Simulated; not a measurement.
**Lattice dynamics of BeInCl3 (model cell, started as cubic perovskite with Be in the octahedra)**

Wanted: phonon frequencies of BeInCl3 (model cell, started as cubic perovskite with Be in the octahedra) and what follows from them.

Program: an electronic-structure code. Level of theory: DFT PBEsol, scalar-relativistic, plane waves, PAW; PAW set soft_1. Results are calculated unless marked as measured.

The structure was built from a prototype and need not be the compound's stable phase.

### 1. Set-up

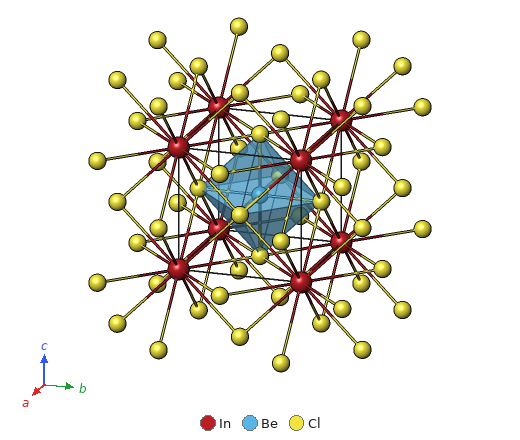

Start, viewed from a free direction; indium red, beryllium blue, chlorine yellow. Some periodic images of atoms are drawn too.

### 2. Relaxation

The cell and atoms are relaxed, since residual forces and stress would shift the frequencies.

input.yaml reads:

```yaml
crystal:
  lattice:
    - [4.4296, 0.0, 0.0]
    - [0.0, 4.4296, 0.0]
    - [0.0, 0.0, 4.4296]
  atoms:
    - { symbol: In, position: [0.0, 0.0, 0.0] }
    - { symbol: Be, position: [0.5, 0.5, 0.5] }
    - { symbol: Cl, position: [0.5, 0.5, 0.0] }
    - { symbol: Cl, position: [0.5, 0.0, 0.5] }
    - { symbol: Cl, position: [0.0, 0.5, 0.5] }
kpoints:
  mp_grid: { grid: [6, 6, 6] }
hamiltonian:
  xc: pbesol
  pseudopotentials: { kind: paw, paw: { folder: soft_1 }, xc_functional: pbe }
scf:
  occupations: { method: gaussian, width: 0.02 }
output:
  forces: true
  stress: true
  eigenvalues: true
relax:
  adjacent_minimum: "off"
  f_tol: 0.005
  max_steps: 80
  cell: { stress_tol: 0.05 }
```

Launch:

```console
> dft run input.yaml --threads 4 --pin off --max-ram 16384MiB --backend cpu --events-out ev --progress --plain --runs-dir out
```

Numbers of over 12 decimals in the logs are rounded to 6 here.

What it wrote:

```text
Engine: dft, aarch64-unknown-linux-gnu
Pseudopotentials: kind: paw
Pseudopotential: In, paw, valence charge 13, recommended cutoff 420 eV (normal), soft_1/In.paw
Pseudopotential: Be, paw, valence charge 2, recommended cutoff 420 eV (normal), soft_1/Be.paw
Pseudopotential: Cl, paw, valence charge 7, recommended cutoff 420 eV (normal), soft_1/Cl.paw
Functional definition: PBEsol
  exchange = pbesol_x
  correlation = pbesol_c
Crystal: 5 atoms, lattice volume = 86.915 Å³
Basis set: ecut = 420 eV, 1743 PW (Γ), exchange–correlation on 60×60×60 points (8 copies of the dense FFT grid, shifted against one another)
Bands: 23, of which v1, the nominal top of the filled ones, is band 18 counted from 1 (17 counted from 0)
Symmetry: 48 space group operations
Space group: Pm-3m (ITA 221), of the structure as read, at distance tolerance 4.4e-5 Å
k-points: 20 of 216
Non-local potential: In, projectors of the file, l = 0: 2, l = 1: 2, l = 2: 2, l = 3: 1
Non-local potential: Be, projectors of the file, l = 0: 2, l = 1: 2, l = 2: 1
Non-local potential: Cl, projectors of the file, l = 0: 2, l = 1: 2, l = 2: 1
PAW form: soft (Blöchl's): semilocal exchange-correlation on the pseudo side does not see the compensation charge
PAW frozen core: In, regenerated for the run's functional, and the local potential with it (the file was generated under x = pbe(κ = 0.804, μ = 0.219515), c = pbe(β = 0.066725))
PAW frozen core: Be, regenerated for the run's functional, and the local potential with it (the file was generated under x = pbe(κ = 0.804, μ = 0.219515), c = pbe(β = 0.066725))
PAW frozen core: Cl, regenerated for the run's functional, and the local potential with it (the file was generated under x = pbe(κ = 0.804, μ = 0.219515), c = pbe(β = 0.066725))
PAW one-centre angular grid: In, 590 points (default); XC on 64 Gauss nodes
PAW one-centre angular grid: Be, 110 points (default); XC on 64 Gauss nodes
PAW one-centre angular grid: Cl, 110 points (default); XC on 64 Gauss nodes
Initial density: superposition of atomic densities (chi_scale 0.1, normalization cell, long waves kept (reshape's long-wave potential 0.02 eV rms))
Initial wavefunctions: pseudopotential atomic-orbital guess
Functional: x = pbesol(κ = 0.804, μ = 0.123457), c = pbesol(β = 0.046)
SCF iter   1: F=—  HF=-8804.112174 eV  |F-HF|=—  |Δ(HF+E_count)|=         —  Δρ=4.33e-2  dr2=3.16e0  ethr=3.10e-3  ⟨swp⟩=8.1  Hψ=2555  notcnv=0
preconditioner: auto → Resta (q_TF=auto, 2.356 Å⁻¹)  ε∞=4.0  [insulator: Δε(μ)=2.126 eV  Ē_g=13.811 eV  σ=0.020 eV  W_gap=1.00  n_scr=18 (ndim 8)  ℏωp=23.9 eV  f_vac=0.000  D(μ)=0.00/eV (n_scr^D=0)  ε∞_Penn≈4.0]
SCF iter   2: F=—  HF=-8802.957227 eV  |F-HF|=—  |Δ(HF+E_count)|=    1.15e0  Δρ=1.64e-2  dr2=6.20e-1  ethr=3.10e-3  ⟨swp⟩=3.0  Hψ=1093  notcnv=0  defer=20
SCF iter   3: F=—  HF=-8802.690218 eV  |F-HF|=—  |Δ(HF+E_count)|=   2.67e-1  Δρ=4.91e-3  dr2=4.65e-2  ethr=1.72e-3  ⟨swp⟩=3.1  Hψ=984  notcnv=0  defer=20
SCF iter   4: F=—  HF=-8802.668263 eV  |F-HF|=—  |Δ(HF+E_count)|=   2.20e-2  Δρ=6.71e-4  dr2=3.70e-4  ethr=1.29e-4  ⟨swp⟩=3.5  Hψ=957  notcnv=0  defer=20
SCF iter   5: F=—  HF=-8802.668372 eV  |F-HF|=—  |Δ(HF+E_count)|=   1.09e-4  Δρ=1.58e-4  dr2=2.19e-5  ethr=1.03e-6  ⟨swp⟩=2.1  Hψ=711  notcnv=0  defer=19
SCF iter   6: F=—  HF=-8802.668338 eV  |F-HF|=—  |Δ(HF+E_count)|=   3.33e-5  Δρ=2.70e-5  dr2=5.60e-7  ethr=6.07e-8  ⟨swp⟩=2.0  Hψ=798  notcnv=0  defer=19
SCF iter   7: F=-8802.668338 eV  HF=-8802.668338 eV  |F-HF|=9.20e-9  |Δ(HF+E_count)|=   1.14e-7  Δρ=5.88e-6  dr2=2.92e-8  ethr=2.78e-10  ⟨swp⟩=11.7  Hψ=2569  notcnv=0
SCF 1 converged in 7 iterations: F = -8802.668338 eV  dr2 = 2.92e-8
  greatest PAW one-centre occupation: 0.984 electrons in one spin orbital (limit 2), on the In atom at site 0 (counted from 0), in its partial waves of l = 2
relax step   1: F+E_penalty+E_count = -8802.66833841 eV  Δ(F+E_penalty+E_count) = +0.000e0 eV  max|allowed force component| = 3.739e-29 eV/Å  Δτ_max = 0.0000 Å  P = +6.453 GPa  Ω = 86.915 Å³  (7 SCF iters, dr2 threshold 1.00e-7 eV, accepted)
Crystal: 5 atoms, lattice volume = 94.146 Å³
Basis set: ecut = 420 eV, 1839 PW (Γ), exchange–correlation on 60×60×60 points (8 copies of the dense FFT grid, shifted against one another)
Initial density: handed on by an earlier stage of this run
Initial wavefunctions: those handed on with the density
iter 1 solved again at ethr=5.54e-5 eV; its pass at ethr=3.10e-3 eV (dr2=1.99e-2 eV) is discarded
SCF iter   1: F=—  HF=-8802.842606 eV  |F-HF|=—  |Δ(HF+E_count)|=         —  Δρ=3.34e-3  dr2=2.11e-2  ethr=5.54e-5  ⟨swp⟩=2.1  Hψ=2805  notcnv=0
preconditioner: auto → Resta (q_TF=auto, 2.324 Å⁻¹)  ε∞=4.2  [insulator: Δε(μ)=1.736 eV  Ē_g=12.751 eV  σ=0.020 eV  W_gap=1.00  n_scr=18 (ndim 8)  ℏωp=23.0 eV  f_vac=0.000  D(μ)=0.00/eV (n_scr^D=0)  ε∞_Penn≈4.2]
SCF iter   2: F=—  HF=-8802.836319 eV  |F-HF|=—  |Δ(HF+E_count)|=   6.29e-3  Δρ=1.88e-3  dr2=6.03e-3  ethr=5.54e-5  ⟨swp⟩=3.0  Hψ=809  notcnv=0
SCF iter   3: F=—  HF=-8802.833964 eV  |F-HF|=—  |Δ(HF+E_count)|=   2.35e-3  Δρ=3.94e-4  dr2=2.91e-4  ethr=1.67e-5  ⟨swp⟩=2.1  Hψ=760  notcnv=0
SCF iter   4: F=—  HF=-8802.833829 eV  |F-HF|=—  |Δ(HF+E_count)|=   1.35e-4  Δρ=9.79e-5  dr2=6.79e-6  ethr=8.07e-7  ⟨swp⟩=2.0  Hψ=749  notcnv=0
SCF iter   5: F=-8802.833833 eV  HF=-8802.833833 eV  |F-HF|=1.28e-7  |Δ(HF+E_count)|=   3.64e-6  Δρ=1.86e-5  dr2=3.17e-7  ethr=1.39e-9  ⟨swp⟩=7.3  Hψ=2402  notcnv=0
SCF 2 converged in 5 iterations: F = -8802.833833 eV  dr2 = 3.17e-7
relax step   2: F+E_penalty+E_count = -8802.83383279 eV  Δ(F+E_penalty+E_count) = -1.655e-1 eV  max|allowed force component| = 1.906e-30 eV/Å  Δτ_max = 0.0000 Å  P = +1.257 GPa  Ω = 94.146 Å³  energy of the carried Pulay correction = -6.743e-4 eV  (5 SCF iters, dr2 threshold 5.00e-7 eV, accepted)
Crystal: 5 atoms, lattice volume = 96.078 Å³
Basis set: ecut = 420 eV, 1863 PW (Γ), exchange–correlation on 60×60×60 points (8 copies of the dense FFT grid, shifted against one another)
iter 1 solved again at ethr=4.56e-6 eV; its pass at ethr=3.10e-3 eV (dr2=1.64e-3 eV) is discarded
SCF iter   1: F=—  HF=-8802.842902 eV  |F-HF|=—  |Δ(HF+E_count)|=         —  Δρ=8.07e-4  dr2=1.32e-3  ethr=4.56e-6  ⟨swp⟩=2.0  Hψ=2582  notcnv=0
preconditioner: auto → Resta (q_TF=auto, 2.317 Å⁻¹)  ε∞=4.2  [insulator: Δε(μ)=1.693 eV  Ē_g=12.672 eV  σ=0.020 eV  W_gap=1.00  n_scr=18 (ndim 8)  ℏωp=22.7 eV  f_vac=0.000  D(μ)=0.00/eV (n_scr^D=0)  ε∞_Penn≈4.2]
SCF iter   2: F=—  HF=-8802.842500 eV  |F-HF|=—  |Δ(HF+E_count)|=   4.02e-4  Δρ=4.55e-4  dr2=3.88e-4  ethr=3.68e-6  ⟨swp⟩=2.7  Hψ=642  notcnv=0
SCF iter   3: F=—  HF=-8802.842259 eV  |F-HF|=—  |Δ(HF+E_count)|=   2.41e-4  Δρ=9.33e-5  dr2=1.53e-5  ethr=1.08e-6  ⟨swp⟩=2.1  Hψ=671  notcnv=0
SCF iter   4: F=-8802.842256 eV  HF=-8802.842256 eV  |F-HF|=8.22e-8  |Δ(HF+E_count)|=   3.20e-6  Δρ=2.32e-5  dr2=4.04e-7  ethr=1.39e-9  ⟨swp⟩=5.8  Hψ=2556  notcnv=0
SCF 3 converged in 4 iterations: F = -8802.842256 eV  dr2 = 4.04e-7
relax step   3: F+E_penalty+E_count = -8802.84225600 eV  Δ(F+E_penalty+E_count) = -8.423e-3 eV  max|allowed force component| = 9.598e-31 eV/Å  Δτ_max = 0.0000 Å  P = +0.186 GPa  Ω = 96.078 Å³  energy of the carried Pulay correction = -8.455e-4 eV  (4 SCF iters, dr2 threshold 5.00e-7 eV, accepted)
[...]
relax step   4: F+E_penalty+E_count = -8802.84243377 eV  Δ(F+E_penalty+E_count) = -1.778e-4 eV  max|allowed force component| = 2.353e-30 eV/Å  Δτ_max = 0.0000 Å  P = +0.007 GPa  Ω = 96.423 Å³  energy of the carried Pulay correction = -8.756e-4 eV  (4 SCF iters, dr2 threshold 8.68e-8 eV, accepted)
Basis set: ecut = 420 eV, 1863 PW (Γ), exchange–correlation on 64×64×64 points (8 copies of the dense FFT grid, shifted against one another)
Initial wavefunctions: pseudopotential atomic-orbital guess (no wavefunctions were taken with the density)
iter 1 solved again at ethr=5.75e-7 eV; its pass at ethr=3.10e-3 eV (dr2=2.07e-4 eV) is discarded
SCF iter   1: F=—  HF=-8802.842957 eV  |F-HF|=—  |Δ(HF+E_count)|=         —  Δρ=2.75e-4  dr2=2.80e-6  ethr=5.75e-7  ⟨swp⟩=3.0  Hψ=4046  notcnv=0
SCF iter   2: F=—  HF=-8802.843305 eV  |F-HF|=—  |Δ(HF+E_count)|=   3.48e-4  Δρ=1.38e-4  dr2=6.82e-7  ethr=7.79e-9  ⟨swp⟩=2.0  Hψ=777  notcnv=0
SCF iter   3: F=—  HF=-8802.843376 eV  |F-HF|=—  |Δ(HF+E_count)|=   7.08e-5  Δρ=1.97e-5  dr2=2.13e-8  ethr=1.89e-9  ⟨swp⟩=2.1  Hψ=637  notcnv=0
SCF iter   4: F=—  HF=-8802.843377 eV  |F-HF|=—  |Δ(HF+E_count)|=   1.37e-6  Δρ=1.24e-6  dr2=3.25e-10  ethr=5.93e-11  ⟨swp⟩=2.1  Hψ=671  notcnv=0
SCF iter   5: F=-8802.843377 eV  HF=-8802.843377 eV  |F-HF|=8.91e-11  |Δ(HF+E_count)|=   4.65e-9  Δρ=1.88e-7  dr2=1.58e-11  ethr=1.00e-12  ⟨swp⟩=5.2  Hψ=1830  notcnv=0
SCF 5 converged in 5 iterations: F = -8802.843377 eV  dr2 = 1.58e-11
relax step   5: F+E_penalty+E_count = -8802.84337733 eV  Δ(F+E_penalty+E_count) = -9.436e-4 eV  max|allowed force component| = 1.193e-30 eV/Å  Δτ_max = 0.0000 Å  P = +0.008 GPa  Ω = 96.423 Å³  stress off target by 8.12e-3 GPa  SCF on the basis re-selected at this cell (its energy is not comparable with the rows above)  (5 SCF iters)
basis re-selected at this cell: Δ(F+E_penalty+E_count) = -9.436e-4 eV, ΔP = +0.001 GPa vs the last step (what re-selecting the basis moved, of the pressure what is left beyond the Pulay correction that the steps carried, after the strain that the cell walked since its last selection, with what the two solves' SCF thresholds leave and, on support functions, any second-order correction that the steps lacked; it is no measure of the basis error at this ecutwfc). The dense FFT grid was sized anew with the basis: this SCF ran on 32×32×32 points, the steps before it on 30×30×30, so part of this shift can come from that change (see relax.cell in the input reference). [rest of the remark cut]
SCF converged after 5 iterations
Free energy (F): -8802.843377 eV
Harris-Foulkes:  -8802.843377 eV  (|F-HF|=8.91e-11)
Internal energy: -8802.843377 eV  (E = F + TS)
E sigma→0 (E₀):  -8802.843377 eV
Fermi energy:    6.954461 eV
--- Per-component energies (eV) ---
  E_band       = -63.803227
  E_kinetic    = 690.635081
  E_local      = -1663.440943  (includes V_loc(G=0)·N_el)
  E_nonlocal   = 426.546254
  E_hartree    = 609.725465
  E_xc         = -482.527522
  E_vxc        = -459.951393  (∫ρ·V_xc dr)
  E_paw        = -6112.302995  (= ΣΔE_a)
  E_vpaw       = -277.043601  (= ΣTr[D̂ρ^β])
  E_aug_tail   = 0.000440  (compensation charges beyond the density's cutoff)
  E_ewald      = -2271.959888
  E_core_change = 0.480731  (= ΣΔE_core)
  E_smearing   = -0.000000  (= −TS)
  E_closure    = -0.000000  (closes the sum)
  Σ components = -8802.843377   (vs F -8802.843377, Δ=0.00e0)
--- Forces (eV/Å), atoms counted from 1 ---
  atom   1  In    -0.00000000    -0.00000000     0.00000000
  atom   2  Be    -0.00000000     0.00000000    -0.00000000
  atom   3  Cl    -0.00000000     0.00000000     0.00000000
  atom   4  Cl    -0.00000000    -0.00000000    -0.00000000
  atom   5  Cl     0.00000000     0.00000000    -0.00000000
  max |Σ_I F_I| component: 1.94e-30 eV/Å
--- Stress (GPa, compression-positive) ---
        0.008121       0.000000       0.000000
        0.000000       0.008121      -0.000000
        0.000000      -0.000000       0.008121
  P = ⅓ Tr σ = 0.0081 GPa (0.081 kbar)
--- Band table (eV; the first three rows and the last of 20) ---
  k-point 0: bands = [... 14 lower, 3.8312, 4.0832, 4.0832, 4.0832, 7.7988, 12.6135, 12.6135, 12.6259, ... 1 higher]
  k-point 1: bands = [... 14 lower, 3.7441, 4.0404, 4.0404, 4.5535, 8.3002, 11.2165, 11.9701, 11.9701, ... 1 higher]
  k-point 2: bands = [... 14 lower, 3.5805, 4.0901, 4.0901, 5.4648, 9.3732, 9.8259, 11.3860, 11.3860, ... 1 higher]
  k-point 19: bands = [... 14 lower, 3.9738, 4.9702, 4.9702, 4.9702, 10.1346, 10.1346, 10.1346, 12.3886, ... 1 higher]
--- Relaxed structure (4 steps of the walk, 4 accepted, 1 SCFs on fresh bases) ---
  F+E_penalty+E_count = -8802.84337733 eV   max|allowed force component| = 1.193e-30 eV/Å   (the final SCF, on the basis selected at the relaxed cell)
  cell:  # Å, volume = 96.4229 Å³
    - [4.585570, 0, 0]
    - [0, 4.585570, 0]
    - [0.0, 0, 4.585570]
  atoms:
    - { symbol: In, position: [0, 0, 0] }
    - { symbol: Be, position: [0.5, 0.5, 0.5] }
    - { symbol: Cl, position: [0.5, 0.5, 0] }
    - { symbol: Cl, position: [0.5, 0, 0.5] }
    - { symbol: Cl, position: [0, 0.5, 0.5] }
```

Wall time 3.8 s (4 threads of Arm Neoverse V1, shared host); peak memory 0.4 GiB; 13 s of CPU time.

Relaxation path:

```tsv
step	energy less that of the first step (eV)	largest force component (eV/Å)	pressure (GPa)	volume (Å³)
1	0.0000	0.0000	6.45	86.91
2	-0.1655	0.0000	1.26	94.15
3	-0.1739	0.0000	0.19	96.08
4	-0.1741	0.0000	0.01	96.42
5*	-0.1750	0.0000	0.01	96.42
```

Relaxation steps marked * repeat the geometry before them on a plane-wave basis chosen anew for their cell, so energy and pressure can jump there.

The run keeps the 48 symmetry operations that it works with, so distortions that break them were not tested.

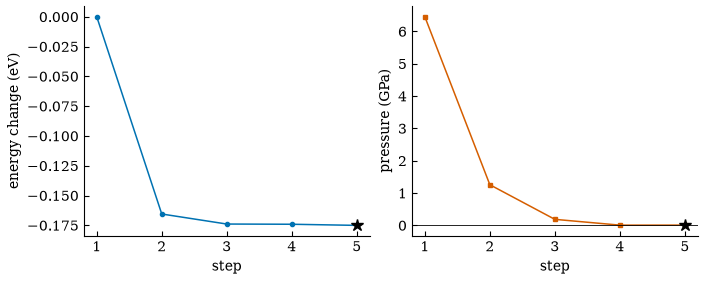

Energy and pressure along the relaxation. Stars mark steps on a basis chosen anew.

```tsv
conventional cell, symmetrised	before	after	change
a (Å)	4.430	4.586	+3.5 %
b (Å)	4.430	4.586	+3.5 %
c (Å)	4.430	4.586	+3.5 %
volume (Å³/atom)	17.38	19.28	+10.9 %
```

The relaxed structure:

```
In Be Cl
1.0
     4.58557    0.00000    0.00000
     0.00000    4.58557    0.00000
     0.00000    0.00000    4.58557
In Be Cl
1 1 3
Direct
  0.00000 0.00000 0.00000
  0.50000 0.50000 0.50000
  0.50000 0.50000 0.00000
  0.50000 0.00000 0.50000
  0.00000 0.50000 0.50000
```

Numbers from this step:

- pressure: 0.008121 GPa
- gap on the k-mesh: 1.689 eV
- volume per atom: 19.28 Å³
- direct gap on mesh: 2.692 eV

In this step the volume went from 17.38 to 19.28 Å³/atom.

### 3. Relaxation

The relaxation is repeated from its end on the same settings, as a check that it has come to rest.

Edit input.yaml of step 2 so:

```diff
@@ -2,5 +2,5 @@
   lattice:
-    - [4.4296, 0.0, 0.0]
-    - [0.0, 4.4296, 0.0]
-    - [0.0, 0.0, 4.4296]
+    - [4.5855703072, 0.0, 0.0]
+    - [0.0, 4.5855703072, 0.0]
+    - [0.0, 0.0, 4.5855703072]
   atoms:
```

What it wrote:

```text
[...]
Crystal: 5 atoms, lattice volume = 96.423 Å³
Basis set: ecut = 420 eV, 1863 PW (Γ), exchange–correlation on 64×64×64 points (8 copies of the dense FFT grid, shifted against one another)
Bands: 23, of which v1, the nominal top of the filled ones, is band 18 counted from 1 (17 counted from 0)
Symmetry: 48 space group operations
[...]
k-points: 20 of 216
[...]
--- Relaxed structure (1 steps of the walk, 1 accepted, 1 SCFs on fresh bases) ---
[...]
cell:  # Å, volume = 96.4229 Å³
    - [4.5855703072, 0.0, 0.0]
    - [0.0, 4.5855703072, 0.0]
    - [0.0, 0.0, 4.5855703072]
  atoms:
    - { symbol: In, position: [0.0, 0.0, 0.0] }
    - { symbol: Be, position: [0.5, 0.5, 0.5] }
    - { symbol: Cl, position: [0.5, 0.5, 0.0] }
    - { symbol: Cl, position: [0.5, 0.0, 0.5] }
    - { symbol: Cl, position: [0.0, 0.5, 0.5] }
[key lines of the parts left out:]
SCF converged after 5 iterations
Free energy (F): -8802.843377 eV
Fermi energy:    6.954459 eV
P = ⅓ Tr σ = 0.0081 GPa (0.081 kbar)
```

The job ended after 1.9 s (4 threads; peak memory 0.39 GiB; 6.4 s of CPU time).

Little changed from the start: no atom moved by 0.005 Å and no cell edge by 0.1 %.

Numbers from this step:

```yaml
pressure: 0.008113 GPa
```

In this step the volume went from 19.28 to 19.28 Å³/atom.

### 4. Tight relaxation

Phonons need a cell at rest on their own settings, so the relaxation is repeated with tight tolerances on forces and stress, using the mesh and the filling of the phonon run that follows.

input.yaml, the sections that differ from step 3:

```yaml
kpoints:
  mp_grid: { grid: [8, 8, 8] }
scf:
  occupations: { method: fixed }
relax:
  adjacent_minimum: "off"
  f_tol: 0.001
  max_steps: 60
  cell: { stress_tol: 0.01 }
# crystal, hamiltonian, output: as in step 3
```

What it wrote:

```text
[...]
Crystal: 5 atoms, lattice volume = 96.423 Å³
Basis set: ecut = 420 eV, 1863 PW (Γ), exchange–correlation on 64×64×64 points (8 copies of the dense FFT grid, shifted against one another)
Bands: 23, of which v1, the nominal top of the filled ones, is band 18 counted from 1 (17 counted from 0)
Symmetry: 48 space group operations
[...]
k-points: 35 of 512
[...]
--- Relaxed structure (1 steps of the walk, 1 accepted, 1 SCFs on fresh bases) ---
[...]
cell:  # Å, volume = 96.4229 Å³
    - [4.5855703072, 0.0, 0.0]
    - [0.0, 4.5855703072, 0.0]
    - [0.0, 0.0, 4.5855703072]
  atoms:
    - { symbol: In, position: [0.0, 0.0, 0.0] }
    - { symbol: Be, position: [0.5, 0.5, 0.5] }
    - { symbol: Cl, position: [0.5, 0.5, 0.0] }
    - { symbol: Cl, position: [0.5, 0.0, 0.5] }
    - { symbol: Cl, position: [0.0, 0.5, 0.5] }
[key lines of the parts left out:]
SCF converged after 7 iterations
Free energy (F): -8802.843536 eV
Fermi energy:    6.109761 eV
P = ⅓ Tr σ = 0.0055 GPa (0.055 kbar)
```

The job ended after 2.9 s (4 threads; peak memory 0.42 GiB; 11 s of CPU time).

Little changed from the start: no atom moved by 0.005 Å and no cell edge by 0.1 %.

This step gave:

| Item | Value |
| --- | --- |
| pressure | 0.005510 GPa |

The forces vanish by symmetry and the pressure is 0.006 GPa, within the tolerances set. The cell now holds 19.28 Å³/atom.

(Continued in part 2 of 2.)

[Logs are printed without paths, hosts, clocks, repeated set-up lines and the standing remarks that a program may print on its own settings, such as how far it seeks lower states.]

[Hosts, paths, dates, database ids (printed as entryN), source tags and the programs' standing remarks are cut or masked in the printed files.]
